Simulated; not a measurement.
# IO: what a guessed cell relaxes into, part 2 of 3

The task: take a trial cell of IO to zero force and stress.

DFT PBE+D3(BJ), scalar-relativistic, plane waves, PAW. Earlier steps stand in the parts before.

## Step 4: Rough relaxation on the coarse mesh

The input, input.yaml:

```yaml
crystal:
  lattice:
    - [0.0, 2.85931659, 2.85931659]
    - [2.85931659, 0.0, 2.85931659]
    - [2.85931659, 2.85931659, 0.0]
  atoms:
    - { symbol: I, position: [0.5, 0.5, 0.5] }
    - { symbol: O, position: [0.0, 0.0, 0.0] }
basis:
  ecutwfc: 420
kpoints:
  mp_grid: { grid: [6, 6, 6] }
hamiltonian:
  xc: pbe
  dispersion: d3bj
scf:
  occupations: { method: gaussian, width: 0.1 }
  lower_state_search: "off"
output:
  forces: true
  stress: true
  eigenvalues: true
relax:
  adjacent_minimum: "off"
  f_tol: 0.04
  max_steps: 70
  cell: { stress_tol: 0.4 }
```

Command:

```
$ dft run input.yaml --threads 1 --pin off --max-ram 2560MiB --backend cpu --events-out ev --progress --plain --runs-dir out
```

Log:

```text
Warning: RAYON_NUM_THREADS=1 ignored (pool sized by the plan → 1); use --threads N
Engine: dft, aarch64-unknown-linux-gnu
Pseudopotentials: kind: paw
Pseudopotential: I, paw, valence charge 17, recommended cutoff 420 eV (normal), I.paw
Pseudopotential: O, paw, valence charge 6, recommended cutoff 420 eV (normal), O.paw
Functional definition: PBE
  parameter kappa = 0.804
  parameter beta = 0.06672455060314922
  exchange = pbe_x(kappa = kappa, mu = beta*pi^2/3)
  correlation = pbe_c(beta = beta)
Crystal: 2 atoms, lattice volume = 46.754 Å³
Basis set: ecut = 420 eV, 941 PW (Γ), exchange–correlation on 60×60×60 points (8 copies of the dense FFT grid, shifted against one another)
Bands: 16, of which v1, the nominal top of the filled ones, is band 12 counted from 1 (11 counted from 0)
Symmetry: 48 space group operations
Space group: Fm-3m (ITA 225), of the structure as read, at distance tolerance 3.6e-5 Å
k-points: 16 of 216
Non-local potential: I, projectors of the file, l = 0: 2, l = 1: 2, l = 2: 2, l = 3: 2
Non-local potential: O, projectors of the file, l = 0: 2, l = 1: 2, l = 2: 1
PAW form: soft (Blöchl's): semilocal exchange-correlation on the pseudo side does not see the compensation charge
PAW one-centre angular grid: I, 590 points (default); XC on 64 Gauss nodes
PAW one-centre angular grid: O, 110 points (default); XC on 64 Gauss nodes
Initial density: superposition of atomic densities (neutral atoms: chi_scale 0, normalization atom), corrected by the library's trained network
Initial wavefunctions: pseudopotential atomic-orbital guess
Functional: x = pbe(κ = 0.804, μ = 0.2195149727645171), c = pbe(β = 0.06672455060314922)
SCF iter   1: F=—  HF=-8076.319502 eV  |F-HF|=—  |Δ(HF+E_count)|=         —  Δρ=3.14e-3  dr2=5.64e-3  ethr=1.77e-3  ⟨swp⟩=5.9  Hψ=1482  notcnv=0
preconditioner: auto → LDOS  [insulator: Δε(μ)=0.171 eV  Ē_g=12.419 eV  σ=0.100 eV  W_gap=0.70  n_scr=14 (ndim 8)  ℏωp=19.6 eV  f_vac=0.015  D(μ)=2.18/eV (n_scr^D=14)  ε∞_Penn≈3.5  β→1.0]
SCF iter   2: F=—  HF=-8076.318502 eV  |F-HF|=—  |Δ(HF+E_count)|=   1.00e-3  Δρ=8.42e-4  dr2=3.27e-4  ethr=2.45e-5  ⟨swp⟩=1.9  Hψ=435  notcnv=0
SCF iter   3: F=—  HF=-8076.318511 eV  |F-HF|=—  |Δ(HF+E_count)|=   9.58e-6  Δρ=3.21e-4  dr2=6.89e-5  ethr=1.42e-6  ⟨swp⟩=2.9  Hψ=439  notcnv=0
SCF iter   4: F=—  HF=-8076.318489 eV  |F-HF|=—  |Δ(HF+E_count)|=   2.20e-5  Δρ=6.80e-5  dr2=3.31e-6  ethr=3.00e-7  ⟨swp⟩=2.2  Hψ=417  notcnv=0
iter 5 did not close the SCF: its close was put off for the readings that it lacked (scf_convergence_deferred on its scf_iter line)
SCF iter   5: F=-8076.318489 eV  HF=-8076.318489 eV  |F-HF|=1.18e-8  |Δ(HF+E_count)|=   2.50e-7  Δρ=8.44e-6  dr2=3.00e-8  ethr=1.44e-8  ⟨swp⟩=1.2  Hψ=254  notcnv=0
SCF iter   6: F=-8076.318489 eV  HF=-8076.318489 eV  |F-HF|=3.17e-10  |Δ(HF+E_count)|=   2.35e-8  Δρ=1.52e-6  dr2=6.99e-10  ethr=1.30e-10  ⟨swp⟩=4.4  Hψ=1278  notcnv=0
SCF 1 converged in 6 iterations: F = -8076.318489 eV  dr2 = 6.99e-10
relax step   1: F+E_penalty+E_count = -8076.31848887 eV  Δ(F+E_penalty+E_count) = +0.000e0 eV  max|allowed force component| = 9.894e-30 eV/Å  Δτ_max = 0.0000 Å  P = -10.408 GPa  Ω = 46.754 Å³  (6 SCF iters, dr2 threshold 1.00e-7 eV, accepted)
Crystal: 2 atoms, lattice volume = 40.244 Å³
Basis set: ecut = 420 eV, 749 PW (Γ), exchange–correlation on 60×60×60 points (8 copies of the dense FFT grid, shifted against one another)
Initial density: handed on by an earlier stage of this run
Initial wavefunctions: those handed on with the density
iter 1 solved again at ethr=1.20e-4 eV; its pass at ethr=3.10e-3 eV (dr2=2.76e-2 eV) is discarded
SCF iter   1: F=—  HF=-8076.656169 eV  |F-HF|=—  |Δ(HF+E_count)|=         —  Δρ=7.94e-3  dr2=2.81e-2  ethr=1.20e-4  ⟨swp⟩=1.2  Hψ=1764  notcnv=0
preconditioner: auto → none  [insulator: Δε(μ)=0.130 eV  Ē_g=13.127 eV  σ=0.100 eV  W_gap=0.61  n_scr=14 (ndim 8)  ℏωp=21.1 eV  f_vac=0.000  D(μ)=2.37/eV (n_scr^D=14)  ε∞_Penn≈3.6]
SCF iter   2: F=—  HF=-8076.651908 eV  |F-HF|=—  |Δ(HF+E_count)|=   4.26e-3  Δρ=2.93e-3  dr2=4.56e-3  ethr=1.20e-4  ⟨swp⟩=1.1  Hψ=258  notcnv=0
SCF iter   3: F=—  HF=-8076.651364 eV  |F-HF|=—  |Δ(HF+E_count)|=   5.44e-4  Δρ=2.83e-4  dr2=3.22e-5  ethr=1.98e-5  ⟨swp⟩=1.8  Hψ=279  notcnv=0
SCF iter   4: F=—  HF=-8076.651378 eV  |F-HF|=—  |Δ(HF+E_count)|=   1.39e-5  Δρ=6.66e-5  dr2=1.04e-6  ethr=1.40e-7  ⟨swp⟩=2.3  Hψ=414  notcnv=0
iter 5 did not close the SCF: its close was put off for the readings that it lacked (scf_convergence_deferred on its scf_iter line)
SCF iter   5: F=-8076.651379 eV  HF=-8076.651379 eV  |F-HF|=4.54e-8  |Δ(HF+E_count)|=   1.02e-6  Δρ=1.34e-5  dr2=2.84e-8  ethr=4.52e-9  ⟨swp⟩=2.5  Hψ=417  notcnv=0
SCF iter   6: F=-8076.651379 eV  HF=-8076.651379 eV  |F-HF|=3.01e-9  |Δ(HF+E_count)|=   6.19e-8  Δρ=4.14e-6  dr2=4.56e-9  ethr=1.23e-10  ⟨swp⟩=3.1  Hψ=1165  notcnv=0
SCF 2 converged in 6 iterations: F = -8076.651379 eV  dr2 = 4.56e-9
relax step   2: F+E_penalty+E_count = -8076.65137889 eV  Δ(F+E_penalty+E_count) = -3.329e-1 eV  max|allowed force component| = 1.331e-29 eV/Å  Δτ_max = 0.0000 Å  P = -5.136 GPa  Ω = 40.244 Å³  energy of the carried Pulay correction = +1.208e-2 eV  (6 SCF iters, dr2 threshold 2.00e-7 eV, accepted)
Crystal: 2 atoms, lattice volume = 35.455 Å³
Basis set: ecut = 420 eV, 701 PW (Γ), exchange–correlation on 60×60×60 points (8 copies of the dense FFT grid, shifted against one another)
iter 1 solved again at ethr=1.00e-4 eV; its pass at ethr=3.10e-3 eV (dr2=2.31e-2 eV) is discarded
SCF iter   1: F=—  HF=-8076.695666 eV  |F-HF|=—  |Δ(HF+E_count)|=         —  Δρ=8.28e-3  dr2=2.35e-2  ethr=1.00e-4  ⟨swp⟩=1.6  Hψ=1743  notcnv=0
preconditioner: auto → Kerker (q_TF=auto, 2.538 Å⁻¹)  [metal: Δε(μ)=0.086 eV  Ē_g=13.763 eV  σ=0.100 eV  W_gap=0.44  n_scr=14 (ndim 8)  ℏωp=22.5 eV  f_vac=0.000  D(μ)=2.82/eV (n_scr^D=26)]
SCF iter   2: F=—  HF=-8076.691811 eV  |F-HF|=—  |Δ(HF+E_count)|=   3.85e-3  Δρ=4.03e-3  dr2=6.58e-3  ethr=1.00e-4  ⟨swp⟩=1.0  Hψ=256  notcnv=0
SCF iter   3: F=—  HF=-8076.690563 eV  |F-HF|=—  |Δ(HF+E_count)|=   1.25e-3  Δρ=8.08e-4  dr2=2.41e-4  ethr=2.86e-5  ⟨swp⟩=2.1  Hψ=313  notcnv=0
SCF iter   4: F=—  HF=-8076.690611 eV  |F-HF|=—  |Δ(HF+E_count)|=   4.85e-5  Δρ=1.77e-4  dr2=1.03e-5  ethr=1.05e-6  ⟨swp⟩=2.1  Hψ=334  notcnv=0
SCF iter   5: F=—  HF=-8076.690618 eV  |F-HF|=—  |Δ(HF+E_count)|=   6.43e-6  Δρ=5.94e-5  dr2=1.20e-6  ethr=4.49e-8  ⟨swp⟩=2.2  Hψ=376  notcnv=0
SCF iter   6: F=-8076.690619 eV  HF=-8076.690619 eV  |F-HF|=1.47e-8  |Δ(HF+E_count)|=   1.49e-6  Δρ=1.50e-5  dr2=8.30e-8  ethr=8.70e-10  ⟨swp⟩=7.2  Hψ=1320  notcnv=0
SCF 3 converged in 6 iterations: F = -8076.690619 eV  dr2 = 8.30e-8
relax step   3: F+E_penalty+E_count = -8076.69061922 eV  Δ(F+E_penalty+E_count) = -3.924e-2 eV  max|allowed force component| = 2.390e-29 eV/Å  Δτ_max = 0.0000 Å  P = +4.464 GPa  Ω = 35.455 Å³  energy of the carried Pulay correction = +2.219e-2 eV  (6 SCF iters, dr2 threshold 2.00e-7 eV, accepted)
Crystal: 2 atoms, lattice volume = 37.367 Å³
Basis set: ecut = 420 eV, 725 PW (Γ), exchange–correlation on 60×60×60 points (8 copies of the dense FFT grid, shifted against one another)
iter 1 solved again at ethr=2.34e-5 eV; its pass at ethr=3.10e-3 eV (dr2=5.38e-3 eV) is discarded
SCF iter   1: F=—  HF=-8076.710981 eV  |F-HF|=—  |Δ(HF+E_count)|=         —  Δρ=3.85e-3  dr2=5.43e-3  ethr=2.34e-5  ⟨swp⟩=1.9  Hψ=1720  notcnv=0
preconditioner: auto → none  [insulator: Δε(μ)=0.126 eV  Ē_g=13.439 eV  σ=0.100 eV  W_gap=0.59  n_scr=14 (ndim 8)  ℏωp=21.9 eV  f_vac=0.000  D(μ)=2.36/eV (n_scr^D=26)  ε∞_Penn≈3.7]
SCF iter   2: F=—  HF=-8076.709966 eV  |F-HF|=—  |Δ(HF+E_count)|=   1.02e-3  Δρ=1.25e-3  dr2=6.92e-4  ethr=2.34e-5  ⟨swp⟩=1.8  Hψ=314  notcnv=0
SCF iter   3: F=—  HF=-8076.709868 eV  |F-HF|=—  |Δ(HF+E_count)|=   9.71e-5  Δρ=1.40e-4  dr2=7.57e-6  ethr=3.01e-6  ⟨swp⟩=1.9  Hψ=296  notcnv=0
SCF iter   4: F=—  HF=-8076.709870 eV  |F-HF|=—  |Δ(HF+E_count)|=   1.21e-6  Δρ=2.56e-5  dr2=1.31e-7  ethr=3.29e-8  ⟨swp⟩=2.0  Hψ=347  notcnv=0
iter 5 did not close the SCF: its close was put off for the readings that it lacked (scf_convergence_deferred on its scf_iter line)
SCF iter   5: F=-8076.709870 eV  HF=-8076.709870 eV  |F-HF|=7.61e-9  |Δ(HF+E_count)|=   1.68e-7  Δρ=4.05e-6  dr2=2.64e-9  ethr=5.68e-10  ⟨swp⟩=2.0  Hψ=349  notcnv=0
SCF iter   6: F=-8076.709870 eV  HF=-8076.709870 eV  |F-HF|=6.73e-11  |Δ(HF+E_count)|=   8.72e-9  Δρ=6.62e-7  dr2=1.19e-10  ethr=1.15e-11  ⟨swp⟩=3.2  Hψ=1078  notcnv=0
SCF 4 converged in 6 iterations: F = -8076.709870 eV  dr2 = 1.19e-10
relax step   4: F+E_penalty+E_count = -8076.70986988 eV  Δ(F+E_penalty+E_count) = -1.925e-2 eV  max|allowed force component| = 1.219e-29 eV/Å  Δτ_max = 0.0000 Å  P = -0.298 GPa  Ω = 37.367 Å³  energy of the carried Pulay correction = +1.802e-2 eV  (6 SCF iters, dr2 threshold 2.00e-7 eV, accepted)
Basis set: ecut = 420 eV, 725 PW (Γ), exchange–correlation on 54×54×54 points (8 copies of the dense FFT grid, shifted against one another)
Initial wavefunctions: pseudopotential atomic-orbital guess (no wavefunctions were taken with the density)
iter 1 solved again at ethr=1.58e-7 eV; its pass at ethr=3.10e-3 eV (dr2=3.63e-5 eV) is discarded
SCF iter   1: F=—  HF=-8076.703654 eV  |F-HF|=—  |Δ(HF+E_count)|=         —  Δρ=6.34e-4  dr2=2.19e-5  ethr=1.58e-7  ⟨swp⟩=2.9  Hψ=2069  notcnv=0
preconditioner: auto → none  [insulator: Δε(μ)=0.120 eV  Ē_g=13.455 eV  σ=0.100 eV  W_gap=0.58  n_scr=14 (ndim 8)  ℏωp=21.9 eV  f_vac=0.000  D(μ)=2.43/eV (n_scr^D=26)  ε∞_Penn≈3.6]
SCF iter   2: F=—  HF=-8076.703682 eV  |F-HF|=—  |Δ(HF+E_count)|=   2.82e-5  Δρ=2.89e-4  dr2=3.55e-6  ethr=9.51e-8  ⟨swp⟩=2.0  Hψ=348  notcnv=0
SCF iter   3: F=—  HF=-8076.703697 eV  |F-HF|=—  |Δ(HF+E_count)|=   1.50e-5  Δρ=3.25e-5  dr2=5.58e-8  ethr=1.54e-8  ⟨swp⟩=2.0  Hψ=356  notcnv=0
SCF iter   4: F=—  HF=-8076.703697 eV  |F-HF|=—  |Δ(HF+E_count)|=   6.97e-7  Δρ=2.34e-6  dr2=1.90e-9  ethr=2.43e-10  ⟨swp⟩=2.0  Hψ=359  notcnv=0
iter 5 did not close the SCF: its close was put off for the readings that it lacked (scf_convergence_deferred on its scf_iter line)
SCF iter   5: F=-8076.703697 eV  HF=-8076.703697 eV  |F-HF|=7.09e-11  |Δ(HF+E_count)|=  2.08e-10  Δρ=6.15e-7  dr2=1.11e-10  ethr=8.28e-12  ⟨swp⟩=2.2  Hψ=443  notcnv=0
SCF iter   6: F=-8076.703697 eV  HF=-8076.703697 eV  |F-HF|=1.82e-12  |Δ(HF+E_count)|=  1.55e-11  Δρ=5.21e-8  dr2=4.33e-13  ethr=1.00e-12  ⟨swp⟩=3.2  Hψ=1123  notcnv=0
SCF 5 converged in 6 iterations: F = -8076.703697 eV  dr2 = 4.33e-13
relax step   5: F+E_penalty+E_count = -8076.70369676 eV  Δ(F+E_penalty+E_count) = +6.173e-3 eV  max|allowed force component| = 1.162e-29 eV/Å  Δτ_max = 0.0000 Å  P = -0.626 GPa  Ω = 37.367 Å³  stress off target by 6.26e-1 GPa  SCF on the basis re-selected at this cell (its energy is not comparable with the rows above)  (6 SCF iters)
basis re-selected at this cell: Δ(F+E_penalty+E_count) = +6.173e-3 eV, ΔP = -0.328 GPa vs the last step (what re-selecting the basis moved, of the pressure what is left beyond the Pulay correction that the steps carried, after the strain that the cell walked since its last selection, with what the two solves' SCF thresholds leave and, on support functions, any second-order correction that the steps lacked; it is no measure of the basis error at this ecutwfc). The dense FFT grid was sized anew with the basis: this SCF ran on 27×27×27 points, the steps before it on 30×30×30, so part of this shift can come from that change (see relax.cell in the input reference). This SCF's stress stands 6.26e-1 GPa from its target on what of the cell is left free (relax.cell.stress_tol is 4.00e-1 GPa) and its largest allowed force component is 1.16e-29 eV/Å (relax.f_tol is 4.00e-2 eV/Å): not within both, so this SCF does not close the relaxation
Crystal: 2 atoms, lattice volume = 37.082 Å³
iter 1 solved again at ethr=4.89e-7 eV; its pass at ethr=3.10e-3 eV (dr2=1.12e-4 eV) is discarded
SCF iter   1: F=—  HF=-8076.704873 eV  |F-HF|=—  |Δ(HF+E_count)|=         —  Δρ=5.45e-4  dr2=1.05e-4  ethr=4.89e-7  ⟨swp⟩=2.0  Hψ=1586  notcnv=0
preconditioner: auto → none  [insulator: Δε(μ)=0.117 eV  Ē_g=13.497 eV  σ=0.100 eV  W_gap=0.56  n_scr=14 (ndim 8)  ℏωp=22.0 eV  f_vac=0.000  D(μ)=2.47/eV (n_scr^D=26)  ε∞_Penn≈3.7]
SCF iter   2: F=—  HF=-8076.704853 eV  |F-HF|=—  |Δ(HF+E_count)|=   1.98e-5  Δρ=1.81e-4  dr2=1.38e-5  ethr=4.56e-7  ⟨swp⟩=1.8  Hψ=319  notcnv=0
iter 3 did not close the SCF: its close was put off for the readings that it lacked (scf_convergence_deferred on its scf_iter line)
SCF iter   3: F=-8076.704852 eV  HF=-8076.704852 eV  |F-HF|=8.09e-9  |Δ(HF+E_count)|=   1.74e-6  Δρ=2.13e-5  dr2=1.41e-7  ethr=6.01e-8  ⟨swp⟩=2.1  Hψ=316  notcnv=0
iter 4 did not close the SCF: its close was put off for the readings that it lacked (scf_convergence_deferred on its scf_iter line)
SCF iter   4: F=-8076.704852 eV  HF=-8076.704852 eV  |F-HF|=1.11e-9  |Δ(HF+E_count)|=   4.29e-8  Δρ=3.34e-6  dr2=3.76e-9  ethr=6.13e-10  ⟨swp⟩=2.0  Hψ=322  notcnv=0
iter 5 did not close the SCF: its close was put off for the readings that it lacked (scf_convergence_deferred on its scf_iter line)
SCF iter   5: F=-8076.704852 eV  HF=-8076.704852 eV  |F-HF|=1.55e-10  |Δ(HF+E_count)|=   2.62e-9  Δρ=5.56e-7  dr2=4.04e-11  ethr=1.64e-11  ⟨swp⟩=2.1  Hψ=328  notcnv=0
SCF iter   6: F=-8076.704852 eV  HF=-8076.704852 eV  |F-HF|=4.55e-12  |Δ(HF+E_count)|=  1.76e-10  Δρ=9.01e-8  dr2=1.91e-12  ethr=1.00e-12  ⟨swp⟩=2.6  Hψ=973  notcnv=0
SCF 6 converged in 6 iterations: F = -8076.704852 eV  dr2 = 1.91e-12
relax step   6: F+E_penalty+E_count = -8076.70485159 eV  Δ(F+E_penalty+E_count) = -1.155e-3 eV  max|allowed force component| = 4.589e-29 eV/Å  Δτ_max = 0.0000 Å  P = +0.012 GPa  Ω = 37.082 Å³  energy of the carried Pulay correction = +6.041e-4 eV  (6 SCF iters, dr2 threshold 2.00e-7 eV, accepted)
iter 1 solved again at ethr=9.15e-8 eV; its pass at ethr=3.10e-3 eV (dr2=2.10e-5 eV) is discarded
SCF iter   1: F=—  HF=-8076.704148 eV  |F-HF|=—  |Δ(HF+E_count)|=         —  Δρ=5.50e-5  dr2=1.86e-7  ethr=9.15e-8  ⟨swp⟩=2.9  Hψ=2086  notcnv=0
preconditioner: auto → none  [insulator: Δε(μ)=0.117 eV  Ē_g=13.494 eV  σ=0.100 eV  W_gap=0.57  n_scr=14 (ndim 8)  ℏωp=22.0 eV  f_vac=0.000  D(μ)=2.46/eV (n_scr^D=26)  ε∞_Penn≈3.7]
SCF iter   2: F=—  HF=-8076.704148 eV  |F-HF|=—  |Δ(HF+E_count)|=   5.44e-7  Δρ=2.47e-5  dr2=2.88e-8  ethr=8.07e-10  ⟨swp⟩=2.0  Hψ=350  notcnv=0
iter 3 did not close the SCF: its close was put off for the readings that it lacked (scf_convergence_deferred on its scf_iter line)
SCF iter   3: F=-8076.704148 eV  HF=-8076.704148 eV  |F-HF|=1.33e-9  |Δ(HF+E_count)|=   7.54e-8  Δρ=2.83e-6  dr2=5.54e-10  ethr=1.25e-10  ⟨swp⟩=2.0  Hψ=362  notcnv=0
iter 4 did not close the SCF: its close was put off for the readings that it lacked (scf_convergence_deferred on its scf_iter line)
SCF iter   4: F=-8076.704148 eV  HF=-8076.704148 eV  |F-HF|=3.27e-11  |Δ(HF+E_count)|=   1.47e-9  Δρ=3.33e-7  dr2=3.61e-11  ethr=2.41e-12  ⟨swp⟩=2.0  Hψ=436  notcnv=0
iter 5 did not close the SCF: its close was put off for the readings that it lacked (scf_convergence_deferred on its scf_iter line)
SCF iter   5: F=-8076.704148 eV  HF=-8076.704148 eV  |F-HF|=1.82e-12  |Δ(HF+E_count)|=  1.36e-11  Δρ=8.22e-8  dr2=2.53e-12  ethr=1.00e-12  ⟨swp⟩=1.0  Hψ=256  notcnv=0
iter 6 did not close the SCF: its close was put off for the readings that it lacked (scf_convergence_deferred on its scf_iter line)
SCF iter   6: F=-8076.704148 eV  HF=-8076.704148 eV  |F-HF|=4.55e-12  |Δ(HF+E_count)|=  3.64e-12  Δρ=1.71e-8  dr2=9.00e-14  ethr=1.00e-12  ⟨swp⟩=1.1  Hψ=257  notcnv=0
SCF iter   7: F=-8076.704148 eV  HF=-8076.704148 eV  |F-HF|=2.73e-12  |Δ(HF+E_count)|=  2.73e-12  Δρ=2.92e-9  dr2=2.68e-15  ethr=1.00e-12  ⟨swp⟩=2.8  Hψ=866  notcnv=0
SCF 7 converged in 7 iterations: F = -8076.704148 eV  dr2 = 2.68e-15
relax step   7: F+E_penalty+E_count = -8076.70414794 eV  Δ(F+E_penalty+E_count) = +7.036e-4 eV  max|allowed force component| = 5.456e-29 eV/Å  Δτ_max = 0.0000 Å  P = -0.011 GPa  Ω = 37.082 Å³  stress off target by 1.06e-2 GPa  SCF on the basis re-selected at this cell (its energy is not comparable with the rows above)  (7 SCF iters)
basis re-selected at this cell: Δ(F+E_penalty+E_count) = +7.036e-4 eV, ΔP = -0.022 GPa vs the last step (what re-selecting the basis moved, of the pressure what is left beyond the Pulay correction that the steps carried, after the strain that the cell walked since its last selection, with what the two solves' SCF thresholds leave and, on support functions, any second-order correction that the steps lacked; it is no measure of the basis error at this ecutwfc). This SCF's stress stands 1.06e-2 GPa from its target on what of the cell is left free (relax.cell.stress_tol is 4.00e-1 GPa) and its largest allowed force component is 5.46e-29 eV/Å (relax.f_tol is 4.00e-2 eV/Å): within both
SCF converged after 7 iterations
Free energy (F): -8076.704148 eV
Harris-Foulkes:  -8076.704148 eV  (|F-HF|=2.73e-12)
Internal energy: -8076.691850 eV  (E = F + TS)
E sigma→0 (E₀):  -8076.697999 eV
Entropy (-TS):   -0.012298 eV (-6.149 meV/atom)
Fermi energy:    9.876307 eV
--- Per-component energies (eV) ---
  E_band       = -326.162229
  E_kinetic    = 359.328503
  E_local      = -1807.207368  (includes V_loc(G=0)·N_el)
  E_nonlocal   = -45.794192
  E_hartree    = 915.842839
  E_xc         = -201.107564
  E_vxc        = -221.644592  (∫ρ·V_xc dr)
  E_paw        = -4968.139908  (= ΣΔE_a)
  E_vpaw       = -442.532429  (= ΣTr[D̂ρ^β])
  E_aug_tail   = 0.002170  (compensation charges beyond the density's cutoff)
  E_ewald      = -2329.078752
  E_disp       = -0.537577  (pairwise vdW)
  E_smearing   = -0.012298  (= −TS)
  E_closure    = 0.000000  (closes the sum)
  Σ components = -8076.704148   (vs F -8076.704148, Δ=0.00e0)
--- Forces (eV/Å), atoms counted from 1 ---
  atom   1  I      0.00000000    -0.00000000     0.00000000
  atom   2  O     -0.00000000    -0.00000000     0.00000000
  max |Σ_I F_I| component: 1.01e-28 eV/Å
--- Stress (GPa, compression-positive) ---
       -0.010553       0.000000      -0.000000
        0.000000      -0.010553      -0.000000
       -0.000000      -0.000000      -0.010553
  P = ⅓ Tr σ = -0.0106 GPa (-0.106 kbar)
--- Band table (eV; the first three rows and the last of 16) ---
  k-point 0: bands = ["-36.2454", "-36.2454", "-36.2454", "-36.2313", "-36.2313", "-8.9002", "-2.6742", "6.1433", "6.1433", "6.1433", "10.7447", "10.7447", "10.7447", "17.9303", "17.9303", "17.9303"]
  k-point 1: bands = ["-36.2451", "-36.2448", "-36.2448", "-36.2313", "-36.2313", "-8.7206", "-2.8831", "6.1661", "6.2178", "6.2178", "9.6469", "10.1934", "10.1934", "17.1496", "18.5613", "18.5613"]
  k-point 2: bands = ["-36.2445", "-36.2438", "-36.2438", "-36.2311", "-36.2311", "-8.3097", "-3.3555", "6.1629", "6.4427", "6.4427", "8.1179", "9.1666", "9.1666", "16.8854", "19.9832", "19.9832"]
  k-point 15: bands = ["-36.2453", "-36.2423", "-36.2408", "-36.2325", "-36.2299", "-7.9386", "-2.9356", "3.2072", "4.1674", "6.0852", "9.1653", "10.7300", "10.7536", "16.1086", "20.4114", "20.9202"]
--- Relaxed structure (5 steps of the walk, 5 accepted, 2 SCFs on fresh bases) ---
  F+E_penalty+E_count = -8076.70414794 eV   max|allowed force component| = 5.456e-29 eV/Å   (the final SCF, on the basis selected at the relaxed cell)
  cell:  # Å, volume = 37.0815 Å³
    - [3.5492450807669334e-33, 2.646727459015001, 2.646727459015001]
    - [2.6467274590150005, 2.1273118399059007e-33, 2.646727459015001]
    - [2.6467274590150005, 2.646727459015001, 8.104766292575452e-34]
  atoms:
    - { symbol: I, position: [0.5000000000000002, 0.5, 0.4999999999999999] }
    - { symbol: O, position: [1.2278492723589028e-35, -1.333093495703372e-35, -1.3330934957061794e-35] }
```

Run time: 11 s. Hardware: 1 thread of Arm Neoverse N1, shared host; peak memory 0.3 GiB.

Step by step:

| step | energy from step 1 (eV/cell) | largest force component (eV/Å) | pressure (GPa) | volume (Å³) |
| --- | --- | --- | --- | --- |
| 1 | 0.0000 | 0.0000 | -10.41 | 46.75 |
| 2 | -0.3329 | 0.0000 | -5.14 | 40.24 |
| 3 | -0.3721 | 0.0000 | 4.46 | 35.46 |
| 4 | -0.3914 | 0.0000 | -0.30 | 37.37 |
| 5 | -0.3852 | 0.0000 | -0.63 | 37.37 |
| 6 | -0.3864 | 0.0000 | 0.01 | 37.08 |
| 7 | -0.3857 | 0.0000 | -0.01 | 37.08 |

Step 1 is the start. Steps 5, 7 each repeat the geometry before them on a plane-wave basis chosen anew, so the energy can jump there without any move.

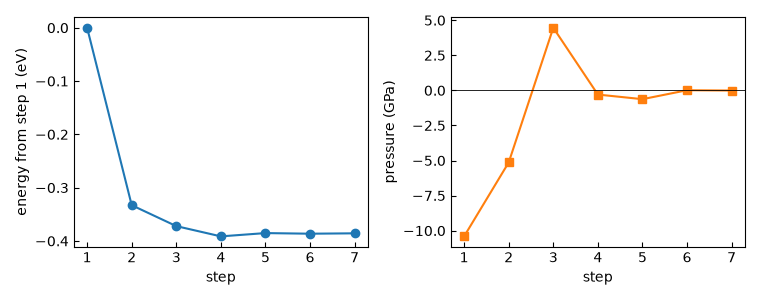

Energy and pressure along the relaxation.

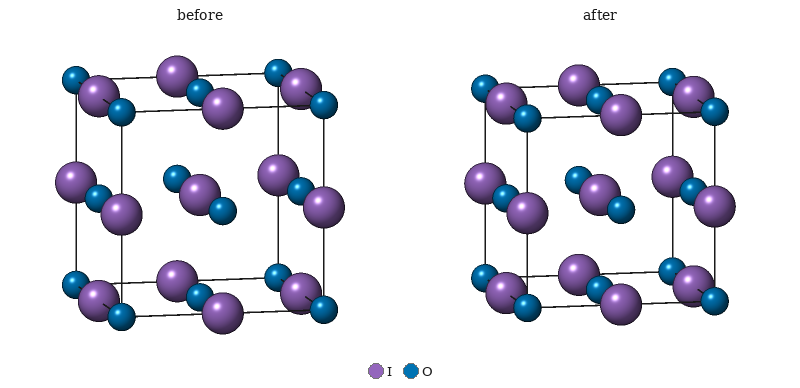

The structure before (left) and after (right) the relaxation, drawn at the same scale.

Lengths and angles in the start's conventional setting:

|  | before | after | change |
| --- | --- | --- | --- |
| a (Å) | 5.719 | 5.293 | -7.4 % |
| b (Å) | 5.719 | 5.293 | -7.4 % |
| c (Å) | 5.719 | 5.293 | -7.4 % |
| volume (Å³/atom) | 23.38 | 18.54 | -20.7 % |
| shortest distance (Å) | 2.859 | 2.647 | -7.4 % |
| space group (0.01 Å) | Fm-3m | Fm-3m | same |

Forces and stress were held to the start's 48 operations: a distortion of lower symmetry was not tested.

[end of part 2 of 3]
